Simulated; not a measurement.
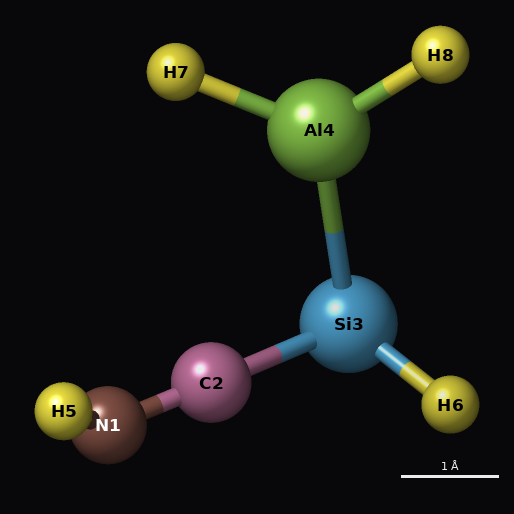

Numbered structure. The computed structure is the end point of a PBE-D4/def2-SVP optimisation. No frequency run is at hand to confirm it as a minimum.

What are the angles C2–N1–H5, N1–C2–Si3, C2–Si3–Al4, C2–Si3–H6, Al4–Si3–H6, Si3–Al4–H7, Si3–Al4–H8, H7–Al4–H8?

```csv
angle,degrees
C2–N1–H5,128.1
N1–C2–Si3,166.5
C2–Si3–Al4,83.5
C2–Si3–H6,96.3
Al4–Si3–H6,106.3
Si3–Al4–H7,118.9
Si3–Al4–H8,120.8
H7–Al4–H8,120.1
```

Cost: the run behind this (8 atoms in its input) took 13 s of wall time on 2 threads of AMD EPYC 9R45. The host was shared, so the time is rough. The program was a development build.
